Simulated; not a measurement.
**C2H6BFOSi: molecular dynamics**

Purpose: to follow the molecule's vibrations and see whether its bonds hold. The start is relaxed first. Runs: 210 steps of 0.5 fs at constant energy (fourth-order Milne integrator), with velocities drawn for 1000 K; 266 steps of 0.5 fs under a Nosé-Hoover thermostat at 1000 K; 266 steps of 0.5 fs under a Langevin thermostat at 300 K. SMILES of the start: OC1[SiH2]CB1F.

Method: RKS PBE-D4/STO-3G.

**1. Starting point**

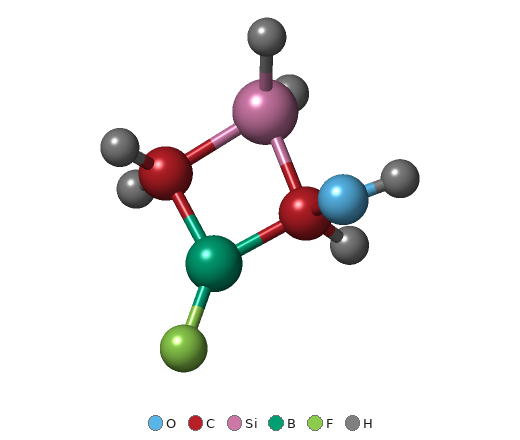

The starting structure, seen from a chosen angle (oxygen blue, carbon red, silicon pink, boron teal, fluorine green, hydrogen grey).

As a file:

```xyz
12

O    -1.2934   -1.3258    0.7402
C    -0.5738   -0.6941   -0.2801
Si    1.1285   -0.4189    0.2617
C     0.5859    1.2840    0.0000
B    -0.9787    0.8543   -0.4814
F    -2.1699    1.5902   -0.8691
H    -1.1099   -2.2494    0.7056
H    -0.5972   -1.2288   -1.2482
H     1.3709   -0.7153    1.7400
H     2.1553   -0.8190   -0.7099
H     1.0481    1.7984   -0.7862
H     0.5112    1.8693    0.9614
```

**2. Relaxing the start**

input.yaml

```yaml
crystal:
  periodic: [false, false, false]
  atoms:
    - { symbol: O, position_ang: [-1.2934, -1.3258, 0.7402] }
    - { symbol: C, position_ang: [-0.5738, -0.6941, -0.2801] }
    - { symbol: Si, position_ang: [1.1285, -0.4189, 0.2617] }
    - { symbol: C, position_ang: [0.5859, 1.284, 0.0] }
    - { symbol: B, position_ang: [-0.9787, 0.8543, -0.4814] }
    - { symbol: F, position_ang: [-2.1699, 1.5902, -0.8691] }
    - { symbol: H, position_ang: [-1.1099, -2.2494, 0.7056] }
    - { symbol: H, position_ang: [-0.5972, -1.2288, -1.2482] }
    - { symbol: H, position_ang: [1.3709, -0.7153, 1.74] }
    - { symbol: H, position_ang: [2.1553, -0.819, -0.7099] }
    - { symbol: H, position_ang: [1.0481, 1.7984, -0.7862] }
    - { symbol: H, position_ang: [0.5112, 1.8693, 0.9614] }
basis:
  gaussian: { orbitals: STO-3G }
hamiltonian:
  xc: pbe
  dispersion: d4
relax:
  f_tol: 0.02
  max_steps: 40
scf:
  lower_state_search: "off"
output:
  orbitals: {}
```

Started as:

```bash
$ dft run input.yaml --threads 1 --pin off --max-ram 2048MiB --backend cpu --events-out ev --progress --plain --runs-dir out
```

The program printed, cut to the lines that bear on the results:

```text
Warning: RAYON_NUM_THREADS=1 ignored (pool sized by the plan → 1); use --threads N
[...]
Functional definition: PBE
[...]
587 factors; integrals over basis functions are off by at most 1.6e-5 eV
[...]
mean field -15282.02055830 eV, -561.6038969918 hartree, gradient 4.0e-6 eV, S^2 0.000000; 0 other end points of the search recorded, 0 dependent functions left out
[...]
reference -15282.02058103 eV, -561.6038978273 hartree; 27, 27 occupied and 13, 13 virtual orbitals, 587 factors
relax step   1: F+E_penalty+E_count = -15282.28820904 eV  Δ(F+E_penalty+E_count) = +0.000e0 eV  max|allowed force component| = 5.265e0 eV/Å  Δτ_max = 0.0000 Å  (15 SCF iters, accepted)
[...]
Atom 5 at    -1.994414     1.464334     0.201602 Å, force     0.007495    -0.003508    -0.003504 eV/Å
Atom 6 at    -1.281880    -2.588493     0.120224 Å, force    -0.001100     0.000433     0.000276 eV/Å
Atom 7 at    -0.480344    -1.041744    -1.312356 Å, force     0.002933     0.001856     0.004170 eV/Å
Atom 8 at     1.255889    -0.335819     1.878442 Å, force    -0.001165    -0.005521    -0.000808 eV/Å
Atom 9 at     2.260965    -0.941758    -0.200598 Å, force    -0.001456     0.004635     0.000612 eV/Å
Atom 10 at     0.969179     1.566309    -1.247092 Å, force    -0.002578     0.001603    -0.004863 eV/Å
Atom 11 at     0.820548     2.305986     0.375422 Å, force    -0.001713    -0.000426     0.002662 eV/Å
Dipole moment:     0.223045    -0.116211    -0.147074 e Å
Checks for a lower state left out: stability, starts, cluster_reference, orbital_swaps, neighbouring_geometries, increment
```

Wall time 43 s (1 thread of Arm Neoverse V1, shared host); peak memory 0.17 GiB.

Relaxation path:

```csv
step,energy from step 1 (eV),largest force component (eV/Å)
1,0.0000,5.2648
2,-1.9767,1.9404
3,-2.2043,0.5918
4,-2.2303,0.1936
5,-2.2427,0.1753
6,-2.2564,0.5195
7,-2.2700,0.8389
8,-2.2962,0.4218
9,-2.3158,0.2775
10,-2.3262,0.3618
11,-2.3399,0.2311
12,-2.3425,0.1766
13,-2.3426,0.0671
14,-2.3439,0.0205
15,-2.3439,0.0075
```

Step 1 is the start.

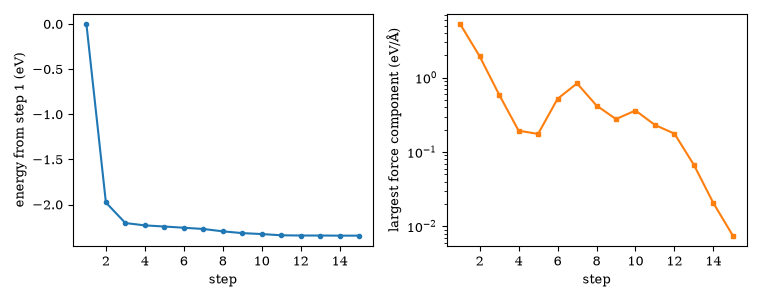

Energy and largest force along the relaxation.

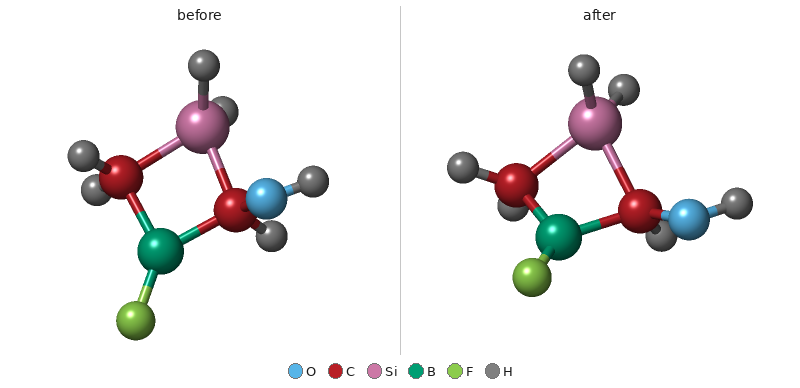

The structure before (left) and after (right), drawn at the same scale.

After: Bond lengths: O1–C2 1.467 Å, C2–Si3 1.946 Å, Si3–C4 1.893 Å, C2–B5 1.614 Å, C4–B5 1.604 Å, B5–F6 1.319 Å, O1–H7 1.040 Å, C2–H8 1.122 Å, Si3–H9 1.457 Å, Si3–H10 1.460 Å, C4–H11 1.104 Å, C4–H12 1.102 Å. Angles (14 of 22 angles, heavy atoms first): O1–C2–Si3 126.8°, O1–C2–B5 118.3°, Si3–C2–B5 83.1°, C2–Si3–C4 81.6°, Si3–C4–B5 85.1°, C2–B5–C4 102.4°, C2–B5–F6 127.9°, C4–B5–F6 127.7°, O1–C2–H8 112.0°, Si3–C2–H8 104.2°, B5–C2–H8 108.3°, C2–O1–H7 101.5°, C2–Si3–H9 115.1°, C2–Si3–H10 117.4°.

**3. Run 1**

210 steps of 0.5 fs at constant energy (fourth-order milne integrator), with velocities drawn for 1000 K, from the relaxed start.

input.yaml

```yaml
crystal:
  periodic: [false, false, false]
  atoms:
    - { symbol: O, position_ang: [-1.631762, -1.651843, 0.404661] }
    - { symbol: C, position_ang: [-0.655258, -0.766529, -0.238464] }
    - { symbol: Si, position_ang: [1.111615, -0.297527, 0.429383] }
    - { symbol: C, position_ang: [0.598876, 1.404975, -0.219273] }
    - { symbol: B, position_ang: [-0.896413, 0.82701, -0.15795] }
    - { symbol: F, position_ang: [-1.994414, 1.464334, 0.201602] }
    - { symbol: H, position_ang: [-1.28188, -2.588493, 0.120224] }
    - { symbol: H, position_ang: [-0.480344, -1.041744, -1.312356] }
    - { symbol: H, position_ang: [1.255889, -0.335819, 1.878442] }
    - { symbol: H, position_ang: [2.260965, -0.941758, -0.200598] }
    - { symbol: H, position_ang: [0.969179, 1.566309, -1.247092] }
    - { symbol: H, position_ang: [0.820548, 2.305986, 0.375422] }
basis:
  gaussian: { orbitals: STO-3G }
hamiltonian:
  xc: pbe
  dispersion: d4
md:
  timestep: 0.5
  n_steps: 210
  ensemble: nve_milne
  temperature: 1000.0
  initial_velocities: maxwell_boltzmann
  seed: 344417
scf:
  lower_state_search: "off"
```

Started as:

```bash
$ dft run input.yaml --threads 1 --pin off --max-ram 2048MiB --backend cpu --events-out ev --progress --plain --runs-dir out
```

The program printed, cut to the lines that bear on the results:

```text
Warning: RAYON_NUM_THREADS=1 ignored (pool sized by the plan → 1); use --threads N
[...]
Functional definition: PBE
[...]
586 factors; integrals over basis functions are off by at most 1.6e-5 eV
[...]
mean field -15284.36729487 eV, -561.6901379702 hartree, gradient 6.3e-6 eV, S^2 0.000000; 0 other end points of the search recorded, 0 dependent functions left out
[...]
reference -15284.36731774 eV, -561.6901388105 hartree; 27, 27 occupied and 13, 13 virtual orbitals, 586 factors
[...]
md step    45: t =    22.50 fs  T =   309.7 K  F+E_penalty+E_count = -15283.73988661 eV  E_kin = 0.400324 eV  conserved = -15283.33956246 eV  (19 SCF iters, 3 dispersion substeps)
[...]
md step    59: t =    29.50 fs  T =   558.3 K  F+E_penalty+E_count = -15284.06118409 eV  E_kin = 0.721610 eV  conserved = -15283.33957419 eV  (19 SCF iters, 3 dispersion substeps)
md step    60: t =    30.00 fs  T =   597.7 K  F+E_penalty+E_count = -15284.11216894 eV  E_kin = 0.772587 eV  conserved = -15283.33958239 eV  (20 SCF iters, 3 dispersion substeps)
```

**4. The log goes on: dynamics from the start**

The log, continued, cut to the lines that bear on the results:

```text
md step    61: t =    30.50 fs  T =   628.0 K  F+E_penalty+E_count = -15284.15126799 eV  E_kin = 0.811776 eV  conserved = -15283.33949227 eV  (20 SCF iters, 3 dispersion substeps)
[...]
md step    81: t =    40.50 fs  T =   507.7 K  F+E_penalty+E_count = -15283.99593231 eV  E_kin = 0.656251 eV  conserved = -15283.33968103 eV  (19 SCF iters, 3 dispersion substeps)
[...]
md step   141: t =    70.50 fs  T =   571.7 K  F+E_penalty+E_count = -15284.07845708 eV  E_kin = 0.739038 eV  conserved = -15283.33941880 eV  (19 SCF iters, 3 dispersion substeps)
md step   142: t =    71.00 fs  T =   572.6 K  F+E_penalty+E_count = -15284.07964899 eV  E_kin = 0.740091 eV  conserved = -15283.33955845 eV  (19 SCF iters, 3 dispersion substeps)
md step   143: t =    71.50 fs  T =   552.0 K  F+E_penalty+E_count = -15284.05303586 eV  E_kin = 0.713508 eV  conserved = -15283.33952744 eV  (19 SCF iters, 3 dispersion substeps)
```

**5. The output, continued: dynamics from the start**

Output, continued, cut to the lines that bear on the results:

```text
md step   144: t =    72.00 fs  T =   516.5 K  F+E_penalty+E_count = -15284.00711534 eV  E_kin = 0.667664 eV  conserved = -15283.33945106 eV  (19 SCF iters, 3 dispersion substeps)
[...]
md step   160: t =    80.00 fs  T =   393.1 K  F+E_penalty+E_count = -15283.84756503 eV  E_kin = 0.508084 eV  conserved = -15283.33948108 eV  (19 SCF iters, 3 dispersion substeps)
[...]
Atom 9 at     2.249083    -1.313117     0.270462 Å, force    -0.608860     1.235112    -0.638857 eV/Å
Atom 10 at     0.938147     1.546533    -1.203608 Å, force     0.871292     0.826048    -2.025154 eV/Å
Atom 11 at     0.707893     2.303874     0.416666 Å, force     0.478426     0.080714    -0.133647 eV/Å
Dipole moment:     0.210851    -0.055097    -0.269682 e Å
Checks for a lower state left out: stability, starts, cluster_reference, orbital_swaps, neighbouring_geometries, increment
```

Run time: 7 min. Hardware: 1 thread of Arm Neoverse V1, shared host; peak memory 0.085 GiB.

**6. What the atoms did**

The trajectory, every 11 steps (energies from step 0):

```
time (fs)  T (K)  potential energy change (meV/atom)  total energy change (meV/atom)
      0.0   1000                                 0.0                            0.00
      5.5    516                                52.1                           -0.01
     11.0    379                                66.8                            0.00
     16.5    479                                56.1                            0.00
     22.0    316                                73.7                           -0.01
     27.5    567                                46.6                            0.00
     33.0    469                                57.2                            0.00
     38.5    448                                59.4                            0.00
     44.0    673                                35.2                           -0.01
     49.5    335                                71.6                           -0.01
     55.0    356                                69.3                            0.00
     60.5    503                                53.5                            0.00
     66.0    566                                46.8                           -0.01
     71.5    552                                48.3                            0.00
     77.0    508                                53.0                            0.00
     82.5    604                                42.7                            0.00
     88.0    522                                51.5                            0.00
     93.5    394                                65.3                           -0.01
     99.0    411                                63.4                            0.00
    104.5    520                                51.7                           -0.01
    105.0    465                                57.7                           -0.01
```

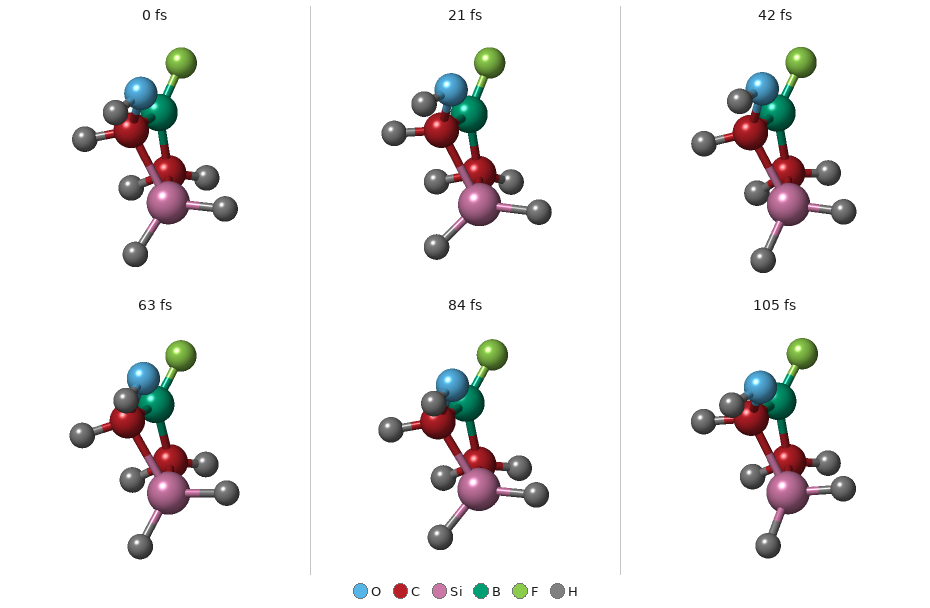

The system at six times, viewed from a free direction. Sticks join atoms within a bonding distance in each frame.

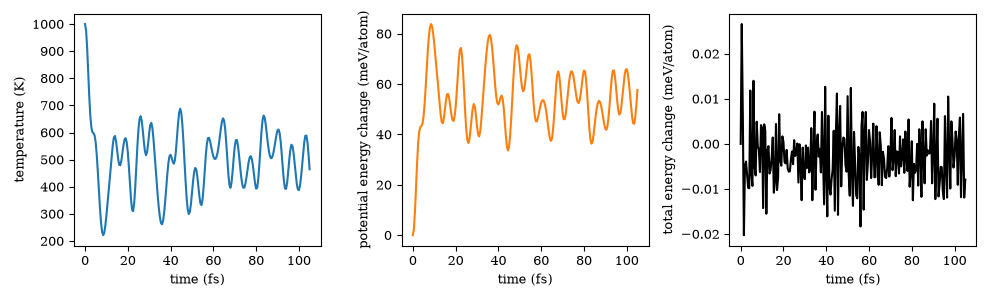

Time series of the run, each on its own scale.

**7. Positions and forces**

Extended XYZ, with forces in eV/Å:

```xyz
12
time_fs=13.0 T=556 dE=0.5744
O    -1.706   -1.613    0.413    1.054    0.508   -0.949
C    -0.683   -0.741   -0.295    0.550   -0.906    2.164
Si    1.146   -0.291    0.465   -0.521    0.180   -1.511
C     0.616    1.490   -0.257   -0.711   -3.825    0.553
B    -0.845    0.815   -0.107   -0.894    0.912   -1.310
F    -2.010    1.373    0.199    0.457    0.334    0.413
H    -1.425   -2.576    0.093    0.012    0.521    0.054
H    -0.484   -1.032   -1.340    0.023   -0.238   -0.386
H     1.483   -0.640    1.835   -0.277    0.432    0.324
H     2.200   -0.931   -0.338   -0.125    0.279    0.054
H     1.030    1.440   -1.264   -0.084    0.004   -0.666
H     0.818    2.445    0.135    0.516    1.798    1.261
12
time_fs=26.0 T=660 dE=0.4393
O    -1.715   -1.518    0.371   -0.388   -0.340    0.809
C    -0.624   -0.781   -0.204    0.190    1.399   -1.623
Si    1.149   -0.280    0.442   -0.293   -0.442   -0.802
C     0.620    1.384   -0.212   -0.026    2.182    0.131
B    -0.878    0.853   -0.201    0.730   -1.876    0.976
F    -2.014    1.322    0.227   -0.790    1.090    0.101
H    -1.487   -2.468    0.058   -0.061   -0.671    0.038
H    -0.463   -1.116   -1.267    0.241    0.070    0.172
H     1.302   -0.295    1.887    0.409   -0.109    0.042
H     2.227   -0.763   -0.443    0.001   -0.279    0.782
H     0.849    1.470   -1.294    0.650    0.077    0.188
H     0.949    2.340    0.325   -0.663   -1.103   -0.815
12
time_fs=39.5 T=513 dE=0.6296
O    -1.726   -1.471    0.374    0.375   -0.930   -0.120
C    -0.588   -0.765   -0.241   -0.991   -1.934   -0.545
Si    1.146   -0.281    0.416    1.222   -0.473    0.748
C     0.599    1.385   -0.234    0.852    1.473   -0.374
B    -0.893    0.755   -0.190   -0.101    1.970   -0.245
F    -2.029    1.331    0.252    1.266   -0.533   -0.545
H    -1.558   -2.489    0.171    0.185    0.453    0.051
H    -0.279   -1.144   -1.276   -0.675    0.297    0.518
H     1.425   -0.091    1.790   -0.423   -0.073    1.345
H     2.381   -1.024    0.069   -0.592    0.299   -0.743
H     1.176    1.641   -1.174   -1.201    0.010    0.519
H     0.734    2.237    0.491    0.083   -0.559   -0.607
12
time_fs=52.5 T=439 dE=0.7248
O    -1.723   -1.504    0.395   -0.346   -0.363    0.559
C    -0.660   -0.825   -0.312    0.861    1.793    0.307
Si    1.175   -0.288    0.464   -1.903    0.267   -3.615
C     0.590    1.474   -0.262   -0.455   -2.562    0.376
B    -0.859    0.796   -0.201   -0.337   -0.823   -0.040
F    -1.981    1.328    0.245   -0.055    0.352    0.040
H    -1.465   -2.506    0.330    0.122   -0.127   -0.136
H    -0.608   -1.159   -1.383    0.666   -0.065    0.152
H     1.049   -0.270    1.877    0.426   -0.017    0.997
H     2.240   -1.102   -0.178   -0.050    0.509    0.622
H     0.791    1.916   -1.237    0.884   -0.520   -0.659
H     0.727    2.245    0.448    0.186    1.555    1.398
12
time_fs=65.5 T=615 dE=0.4972
O    -1.726   -1.576    0.442    1.958    1.228   -1.436
C    -0.642   -0.754   -0.333   -0.623   -1.506    1.873
Si    1.100   -0.271    0.426    0.497   -0.262    0.134
C     0.594    1.451   -0.190   -0.304   -0.409    0.793
B    -0.864    0.798   -0.232    1.087    0.298   -0.487
F    -1.935    1.347    0.239   -1.458    0.786    0.473
H    -1.271   -2.505    0.346   -0.144   -0.333    0.083
H    -0.346   -1.193   -1.291   -0.504   -0.299   -0.927
H     1.167   -0.482    1.829   -0.062    0.041    1.029
H     2.390   -0.816   -0.104   -0.861    0.263   -0.073
H     1.107    1.413   -1.134    0.258    0.715   -1.317
H     0.742    2.424    0.327    0.154   -0.522   -0.144
12
time_fs=79.0 T=444 dE=0.7180
O    -1.595   -1.583    0.405   -2.466   -1.573    2.033
C    -0.644   -0.831   -0.271    0.912    1.998   -2.174
Si    1.025   -0.276    0.441    2.771   -1.135   -2.633
C     0.633    1.395   -0.190    0.193    2.699   -1.496
B    -0.852    0.833   -0.264   -1.550   -0.185    1.410
F    -1.954    1.412    0.246    0.884   -0.276   -0.701
H    -1.274   -2.577    0.376    0.184    0.434   -0.301
H    -0.592   -1.148   -1.349    0.799   -0.011   -0.013
H     1.229   -0.445    1.801    0.211   -0.189    2.022
H     2.256   -0.621   -0.367   -0.826   -0.407    0.920
H     1.121    1.532   -1.223   -0.614   -0.321    1.403
H     0.851    2.351    0.383   -0.497   -1.035   -0.471
12
time_fs=92.0 T=518 dE=0.6231
O    -1.587   -1.657    0.457    0.933    1.277   -1.663
C    -0.632   -0.745   -0.355   -1.071   -1.352    1.818
Si    1.059   -0.322    0.461    1.030    0.467   -3.765
C     0.587    1.452   -0.252    0.386   -1.482   -0.253
B    -0.901    0.817   -0.195    0.762    0.505   -1.131
F    -1.959    1.476    0.226   -0.364   -0.249    0.181
H    -1.171   -2.554    0.169   -0.027   -0.698    0.029
H    -0.282   -1.128   -1.371   -0.942    0.315    0.555
H     1.112   -0.342    1.841    0.129   -0.089    2.111
H     2.122   -1.204   -0.202   -0.722    1.088    0.844
H     1.015    1.768   -1.245   -0.306   -0.624    0.651
H     0.743    2.265    0.442    0.192    0.842    0.622
12
time_fs=105.0 T=465 dE=0.6921
O    -1.543   -1.690    0.405   -1.764   -1.308    1.209
C    -0.707   -0.758   -0.241    1.905    1.038   -1.687
Si    1.107   -0.322    0.433   -0.620   -0.586   -1.563
C     0.576    1.419   -0.223   -0.347   -1.282    1.464
B    -0.922    0.858   -0.202    0.518   -1.115    0.883
F    -1.973    1.517    0.206   -0.736    0.449    0.004
H    -1.227   -2.613    0.036    0.028    0.369    0.007
H    -0.653   -0.996   -1.353    0.529    0.126    0.314
H     1.024   -0.258    1.811   -0.253    0.168    2.166
H     2.249   -1.313    0.271   -0.609    1.235   -0.639
H     0.938    1.546   -1.204    0.871    0.826   -2.025
H     0.708    2.304    0.417    0.478    0.081   -0.134
```

Reading of run 1. The temperature starts at 1000 K and averages 503 K in the second half, where it ranges from 333 to 663 K. About half is expected from a start at a minimum: kinetic energy passes into potential energy until both shares match. The total energy strays from its start by at most 0.03 meV/atom, under 0.1 % of the mean kinetic energy, so a step of 0.5 fs is short enough over this time. The bonds all hold.

**8. Run 2**

266 steps of 0.5 fs under a Nosé-Hoover thermostat at 1000 K, from the relaxed start. H is given a mass of 2.014 u.

Changes to input.yaml since step 3:

```diff
@@ -22,7 +22,9 @@
   timestep: 0.5
-  n_steps: 210
-  ensemble: nve_milne
+  n_steps: 266
+  ensemble: nvt_nose_hoover
   temperature: 1000.0
   initial_velocities: maxwell_boltzmann
-  seed: 344417
+  seed: 853604
+  nose_hoover: { tau: 300.0, chain_length: 5 }
+  masses: [{ species: H, mass: 2.014 }]
 scf:
```

Started as:

```bash
$ dft run input.yaml --threads 1 --pin off --max-ram 2048MiB --backend cpu --events-out ev --progress --plain --runs-dir out
```

The program printed, cut to the lines that bear on the results:

```text
Warning: RAYON_NUM_THREADS=1 ignored (pool sized by the plan → 1); use --threads N
[...]
Functional definition: PBE
[...]
586 factors; integrals over basis functions are off by at most 1.6e-5 eV
[...]
mean field -15284.36729487 eV, -561.6901379702 hartree, gradient 6.3e-6 eV, S^2 0.000000; 0 other end points of the search recorded, 0 dependent functions left out
[...]
reference -15284.36731774 eV, -561.6901388105 hartree; 27, 27 occupied and 13, 13 virtual orbitals, 586 factors
[...]
md step    51: t =    25.50 fs  T =   535.5 K  F+E_penalty+E_count = -15284.02829964 eV  E_kin = 0.692143 eV  conserved = -15283.33805305 eV  (19 SCF iters, 3 dispersion substeps)
[...]
md step    68: t =    34.00 fs  T =   423.7 K  F+E_penalty+E_count = -15283.88173251 eV  E_kin = 0.547615 eV  conserved = -15283.33737261 eV  (21 SCF iters, 3 dispersion substeps)
md step    69: t =    34.50 fs  T =   411.1 K  F+E_penalty+E_count = -15283.86514134 eV  E_kin = 0.531364 eV  conserved = -15283.33712357 eV  (21 SCF iters, 3 dispersion substeps)
```

**9. The log goes on: dynamics from the start**

Output, continued, cut to the lines that bear on the results:

```text
md step    70: t =    35.00 fs  T =   399.8 K  F+E_penalty+E_count = -15283.85016276 eV  E_kin = 0.516774 eV  conserved = -15283.33682617 eV  (20 SCF iters, 3 dispersion substeps)
[...]
md step    93: t =    46.50 fs  T =   498.6 K  F+E_penalty+E_count = -15283.97661381 eV  E_kin = 0.644476 eV  conserved = -15283.33836508 eV  (20 SCF iters, 3 dispersion substeps)
[...]
md step   139: t =    69.50 fs  T =   557.2 K  F+E_penalty+E_count = -15284.04221890 eV  E_kin = 0.720217 eV  conserved = -15283.33748340 eV  (20 SCF iters, 3 dispersion substeps)
[...]
md step   160: t =    80.00 fs  T =   467.1 K  F+E_penalty+E_count = -15283.91948796 eV  E_kin = 0.603818 eV  conserved = -15283.33694194 eV  (20 SCF iters, 3 dispersion substeps)
md step   161: t =    80.50 fs  T =   461.9 K  F+E_penalty+E_count = -15283.91235816 eV  E_kin = 0.597071 eV  conserved = -15283.33682428 eV  (20 SCF iters, 3 dispersion substeps)
```

**10. The output, continued: dynamics from the start**

Output, continued, cut to the lines that bear on the results:

```text
md step   162: t =    81.00 fs  T =   461.1 K  F+E_penalty+E_count = -15283.91094278 eV  E_kin = 0.596023 eV  conserved = -15283.33672195 eV  (20 SCF iters, 3 dispersion substeps)
[...]
md step   181: t =    90.50 fs  T =   680.0 K  F+E_penalty+E_count = -15284.18845347 eV  E_kin = 0.878940 eV  conserved = -15283.33827061 eV  (20 SCF iters, 3 dispersion substeps)
[...]
Atom 9 at     2.126886    -0.656198    -0.897534 Å, force    -0.136342     0.377214    -0.037822 eV/Å
Atom 10 at     0.966750     2.149338    -0.201840 Å, force    -0.306802    -0.034342    -0.005272 eV/Å
Atom 11 at     0.642559     1.675667     1.493612 Å, force    -0.825672     0.063257    -0.938924 eV/Å
Dipole moment:    -0.045936    -0.030933    -0.193334 e Å
Checks for a lower state left out: stability, starts, cluster_reference, orbital_swaps, neighbouring_geometries, increment
```

Run time: 8.8 min. Hardware: 1 thread of Arm Neoverse V1, shared host; peak memory 0.086 GiB.

(Part 1 of 2 ends here.)
